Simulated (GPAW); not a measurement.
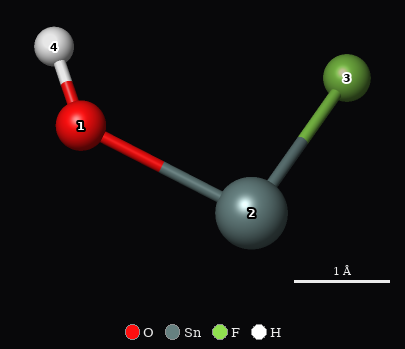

Fig. 1: The input geometry (ball-and-stick view, seen at a tilt; atoms are numbered from 1 in the order of the input). Sticks mark near contacts. Bond lengths as drawn: F–Sn 2.08 Å, H–O 0.96 Å and O–Sn 2.02 Å.

# SnHOF: molecular dynamics

- system: SnHOF, SMILES [OH][Sn][F]
- method: AM05/dzp, scalar-relativistic datasets (GPAW 26.7.0)

The geometry comes from this level: GFN2-xTB.

Input (gs.py):
```python
import numpy as np
from ase import Atoms, units
from ase.md.nvtberendsen import NVTBerendsen
from ase.md.velocitydistribution import MaxwellBoltzmannDistribution, Stationary, ZeroRotation
from ase.units import Bohr
from gpaw import GPAW, setup_paths
from gpaw.atom.configurations import parameters
from gpaw.atom.generator import Generator
from gpaw.utilities.adjust_cell import adjust_cell

# Atomic positions
positions_bohr = np.array(
              [[ -1.849588,   0.620907,  -1.003974],
               [ -0.166542,  -2.332602,   0.732288],
               [  3.252408,  -0.579862,   1.589335],
               [ -1.236297,   2.291557,  -1.317630]])
atoms = Atoms("OSnFH", positions=positions_bohr * Bohr)
adjust_cell(atoms, 4.5, h=0.18)

# Generate the setups first
for symbol in ["F", "H", "O", "Sn"]:
    Generator(symbol, xcname="AM05", scalarrel=True, nofiles=True, txt=None).run(**parameters[symbol])
setup_paths.insert(0, ".")

# GPAW settings
calc = GPAW(mode="lcao",
            basis="dzp",
            h=0.18,
            xc="AM05",
            maxiter=100,
            symmetry="off",
            txt="gs.txt")
atoms.calc = calc

rng = np.random.default_rng(677)
MaxwellBoltzmannDistribution(atoms, temperature_K=500, rng=rng)
Stationary(atoms)
ZeroRotation(atoms)
dyn = NVTBerendsen(atoms, timestep=0.25 * units.fs, temperature_K=500, taut=50 * units.fs, trajectory="md.traj", logfile="-")
dyn.run(20)
```

Command:
```bash
python gs.py
```

What the program printed:
```
DeprecationWarning: Use thermalize_momenta
Time[ps]      Etot[eV]     Epot[eV]     Ekin[eV]    T[K]
0.0000         -16.8239     -17.1367       0.3128   605.0
0.0003         -16.8243     -17.1346       0.3103   600.1
0.0005         -16.8248     -17.1344       0.3097   598.9
0.0007         -16.8252     -17.1363       0.3111   601.7
0.0010         -16.8258     -17.1399       0.3141   607.6
0.0013         -16.8263     -17.1445       0.3182   615.4
0.0015         -16.8269     -17.1495       0.3226   624.0
0.0018         -16.8275     -17.1541       0.3266   631.7
0.0020         -16.8281     -17.1576       0.3296   637.4
0.0022         -16.8287     -17.1596       0.3310   640.1
0.0025         -16.8292     -17.1599       0.3306   639.4
0.0028         -16.8298     -17.1583       0.3286   635.4
0.0030         -16.8302     -17.1552       0.3250   628.5
0.0032         -16.8307     -17.1510       0.3203   619.5
0.0035         -16.8311     -17.1461       0.3149   609.1
0.0037         -16.8315     -17.1409       0.3094   598.4
0.0040         -16.8319     -17.1361       0.3042   588.4
0.0043         -16.8322     -17.1321       0.2999   580.1
0.0045         -16.8325     -17.1294       0.2969   574.1
0.0047         -16.8328     -17.1282       0.2954   571.3
0.0050         -16.8332     -17.1289       0.2957   572.0
```

Trajectory as extended XYZ (Å, eV, eV/Å), 21 frames, from step=0 to step=20:
```
4
Properties=species:S:1:pos:R:3:forces:R:3 step=0 time_fs=0.0 energy=-17.13673 temperature=605.0
O     4.7701    6.0994    4.7968   -0.7001  -2.1308   0.4331
Sn    5.6607    4.5365    5.7156    1.1644   1.4999  -0.0206
F     7.4699    5.4640    6.1692   -1.3498  -0.6704  -0.2428
H     5.0946    6.9835    4.6308    0.8872   1.3553  -0.0957
4
Properties=species:S:1:pos:R:3:forces:R:3 step=1 time_fs=0.2 energy=-17.13457 temperature=600.1
O     4.7726    6.1000    4.7967   -0.7262  -2.1836   0.4216
Sn    5.6604    4.5361    5.7157    1.1786   1.5076  -0.0201
F     7.4697    5.4661    6.1681   -1.3564  -0.6897  -0.2401
H     5.0954    6.9858    4.6420    0.9040   1.4059  -0.0927
4
Properties=species:S:1:pos:R:3:forces:R:3 step=2 time_fs=0.5 energy=-17.13444 temperature=598.9
O     4.7751    6.1005    4.7966   -0.7285  -2.1678   0.3948
Sn    5.6601    4.5356    5.7158    1.1947   1.5110  -0.0176
F     7.4694    5.4681    6.1671   -1.3623  -0.7117  -0.2352
H     5.0966    6.9890    4.6530    0.9015   1.3957  -0.0750
4
Properties=species:S:1:pos:R:3:forces:R:3 step=3 time_fs=0.8 energy=-17.13632 temperature=601.7
O     4.7776    6.1010    4.7965   -0.7079  -2.0860   0.3673
Sn    5.6598    4.5352    5.7159    1.2094   1.5136  -0.0159
F     7.4690    5.4701    6.1660   -1.3672  -0.7281  -0.2309
H     5.0985    6.9929    4.6640    0.8722   1.3194  -0.0454
4
Properties=species:S:1:pos:R:3:forces:R:3 step=4 time_fs=1.0 energy=-17.13989 temperature=607.6
O     4.7800    6.1013    4.7965   -0.6666  -1.9462   0.3348
Sn    5.6595    4.5348    5.7160    1.2224   1.5150  -0.0145
F     7.4687    5.4721    6.1650   -1.3706  -0.7366  -0.2286
H     5.1008    6.9977    4.6749    0.8230   1.1841  -0.0085
4
Properties=species:S:1:pos:R:3:forces:R:3 step=5 time_fs=1.2 energy=-17.14451 temperature=615.4
O     4.7825    6.1016    4.7964   -0.6066  -1.7530   0.2939
Sn    5.6592    4.5344    5.7160    1.2379   1.5137  -0.0114
F     7.4682    5.4741    6.1639   -1.3741  -0.7406  -0.2294
H     5.1037    7.0032    4.6858    0.7535   0.9950   0.0283
4
Properties=species:S:1:pos:R:3:forces:R:3 step=6 time_fs=1.5 energy=-17.14950 temperature=624.0
O     4.7849    6.1018    4.7964   -0.5334  -1.5178   0.2533
Sn    5.6589    4.5340    5.7161    1.2531   1.5113  -0.0079
F     7.4678    5.4760    6.1628   -1.3774  -0.7420  -0.2321
H     5.1069    7.0092    4.6967    0.6725   0.7705   0.0682
4
Properties=species:S:1:pos:R:3:forces:R:3 step=7 time_fs=1.8 energy=-17.15411 temperature=631.7
O     4.7873    6.1020    4.7963   -0.4519  -1.2519   0.2145
Sn    5.6587    4.5337    5.7162    1.2678   1.5079  -0.0040
F     7.4672    5.4779    6.1618   -1.3797  -0.7428  -0.2361
H     5.1106    7.0157    4.7077    0.5792   0.5139   0.1001
4
Properties=species:S:1:pos:R:3:forces:R:3 step=8 time_fs=2.0 energy=-17.15765 temperature=637.4
O     4.7896    6.1021    4.7963   -0.3659  -0.9666   0.1786
Sn    5.6584    4.5333    5.7163    1.2819   1.5033   0.0001
F     7.4667    5.4798    6.1607   -1.3809  -0.7444  -0.2403
H     5.1146    7.0225    4.7187    0.4817   0.2354   0.1277
4
Properties=species:S:1:pos:R:3:forces:R:3 step=9 time_fs=2.2 energy=-17.15965 temperature=640.1
O     4.7920    6.1022    4.7963   -0.2774  -0.6730   0.1468
Sn    5.6582    4.5329    5.7164    1.2956   1.4977   0.0045
F     7.4661    5.4817    6.1596   -1.3809  -0.7497  -0.2433
H     5.1189    7.0295    4.7297    0.3817  -0.0496   0.1440
4
Properties=species:S:1:pos:R:3:forces:R:3 step=10 time_fs=2.5 energy=-17.15985 temperature=639.4
O     4.7943    6.1022    4.7962   -0.1911  -0.3815   0.1208
Sn    5.6579    4.5326    5.7165    1.3087   1.4910   0.0090
F     7.4654    5.4835    6.1585   -1.3798  -0.7575  -0.2447
H     5.1235    7.0364    4.7408    0.2854  -0.3265   0.1590
4
Properties=species:S:1:pos:R:3:forces:R:3 step=11 time_fs=2.8 energy=-17.15832 temperature=635.4
O     4.7966    6.1022    4.7962   -0.1109  -0.1013   0.1019
Sn    5.6577    4.5322    5.7166    1.3212   1.4835   0.0135
F     7.4648    5.4853    6.1574   -1.3777  -0.7670  -0.2434
H     5.1282    7.0431    4.7520    0.1929  -0.5894   0.1609
4
Properties=species:S:1:pos:R:3:forces:R:3 step=12 time_fs=3.0 energy=-17.15523 temperature=628.5
O     4.7989    6.1023    4.7962   -0.0383   0.1609   0.0905
Sn    5.6574    4.5319    5.7166    1.3336   1.4749   0.0183
F     7.4640    5.4871    6.1563   -1.3751  -0.7781  -0.2396
H     5.1330    7.0494    4.7633    0.1074  -0.8381   0.1639
4
Properties=species:S:1:pos:R:3:forces:R:3 step=13 time_fs=3.2 energy=-17.15101 temperature=619.5
O     4.8013    6.1023    4.7962    0.0273   0.4007   0.0856
Sn    5.6572    4.5315    5.7167    1.3456   1.4651   0.0234
F     7.4633    5.4889    6.1551   -1.3725  -0.7900  -0.2344
H     5.1378    7.0552    4.7747    0.0297  -1.0608   0.1610
4
Properties=species:S:1:pos:R:3:forces:R:3 step=14 time_fs=3.5 energy=-17.14609 temperature=609.1
O     4.8036    6.1024    4.7962    0.0860   0.6149   0.0861
Sn    5.6570    4.5312    5.7168    1.3562   1.4546   0.0283
F     7.4624    5.4906    6.1540   -1.3694  -0.8025  -0.2280
H     5.1427    7.0604    4.7861   -0.0434  -1.2639   0.1472
4
Properties=species:S:1:pos:R:3:forces:R:3 step=15 time_fs=3.8 energy=-17.14090 temperature=598.4
O     4.8059    6.1024    4.7962    0.1373   0.8005   0.0932
Sn    5.6568    4.5309    5.7169    1.3660   1.4434   0.0329
F     7.4616    5.4923    6.1529   -1.3662  -0.8137  -0.2201
H     5.1476    7.0649    4.7977   -0.1063  -1.4384   0.1282
4
Properties=species:S:1:pos:R:3:forces:R:3 step=16 time_fs=4.0 energy=-17.13609 temperature=588.4
O     4.8082    6.1025    4.7962    0.1808   0.9554   0.1057
Sn    5.6566    4.5306    5.7170    1.3749   1.4315   0.0376
F     7.4607    5.4940    6.1517   -1.3630  -0.8218  -0.2122
H     5.1523    7.0684    4.8092   -0.1525  -1.5810   0.1075
4
Properties=species:S:1:pos:R:3:forces:R:3 step=17 time_fs=4.2 energy=-17.13210 temperature=580.1
O     4.8106    6.1027    4.7962    0.2154   1.0783   0.1222
Sn    5.6563    4.5303    5.7171    1.3832   1.4185   0.0422
F     7.4597    5.4956    6.1506   -1.3608  -0.8278  -0.2045
H     5.1570    7.0711    4.8209   -0.1946  -1.6911   0.0775
4
Properties=species:S:1:pos:R:3:forces:R:3 step=18 time_fs=4.5 energy=-17.12936 temperature=574.1
O     4.8129    6.1029    4.7962    0.2411   1.1688   0.1401
Sn    5.6562    4.5300    5.7172    1.3908   1.4043   0.0468
F     7.4587    5.4973    6.1494   -1.3595  -0.8320  -0.1973
H     5.1615    7.0727    4.8326   -0.2285  -1.7625   0.0502
4
Properties=species:S:1:pos:R:3:forces:R:3 step=19 time_fs=4.8 energy=-17.12820 temperature=571.3
O     4.8152    6.1031    4.7962    0.2573   1.2267   0.1571
Sn    5.6560    4.5297    5.7172    1.3970   1.3895   0.0509
F     7.4577    5.4989    6.1482   -1.3584  -0.8345  -0.1914
H     5.1659    7.0733    4.8443   -0.2517  -1.8056   0.0283
4
Properties=species:S:1:pos:R:3:forces:R:3 step=20 time_fs=5.0 energy=-17.12889 temperature=572.0
O     4.8176    6.1033    4.7962    0.2645   1.2488   0.1783
Sn    5.6558    4.5294    5.7173    1.4002   1.3781   0.0530
F     7.4566    5.5004    6.1471   -1.3581  -0.8345  -0.1885
H     5.1702    7.0728    4.8560   -0.2654  -1.8130   0.0034
```

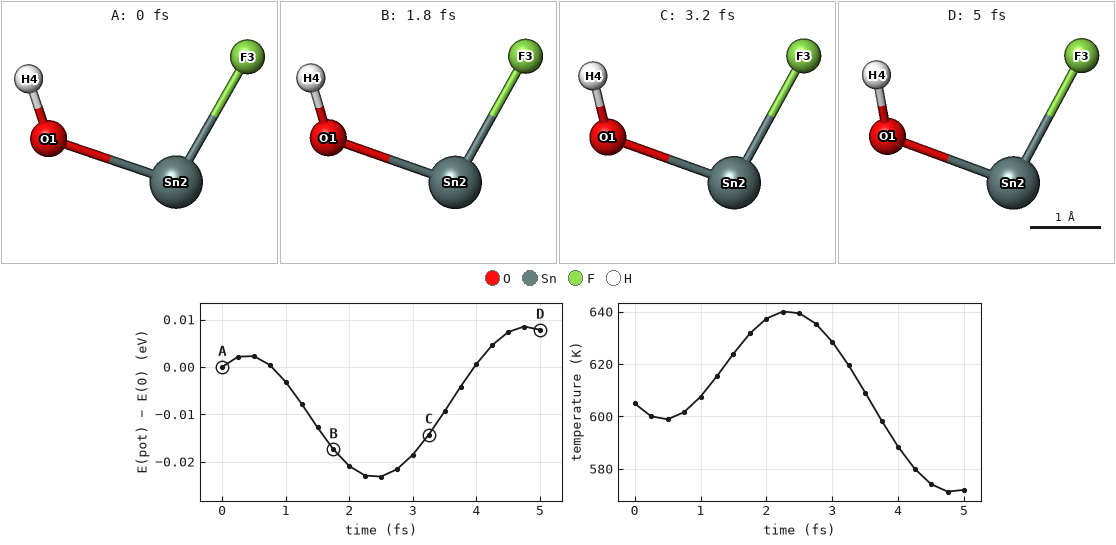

Fig. 2: Frames of the molecular dynamics (ball-and-stick, seen at a tilt) above the curves, on which the letters mark them. The trajectory kept here has 21 frames over 5 fs. The temperature starts at 605 K, ranges from 571 to 640 K and averages 601 K over the second half. The potential energy ends 0.008 eV above its first value. After an unweighted best fit of the last frame on the first, the root-mean-square displacement is 0.09 Å.

Summary:

```csv
quantity,value
outcome,finished
mean temperature over the second half,601 K
trajectory,"21 frames kept, 5 fs"
basis functions (step not recorded),54
hardware,"1 thread of Intel Xeon @ 2.50GHz (Skylake/Cascade Lake), 12 GiB of memory available, shared host"
wall time,3.9 min
peak memory,0.66 GiB
```

Remarks:

Further notes kept with the run: datasets made with stock radii, not tested. So short a trajectory is not equilibrated.
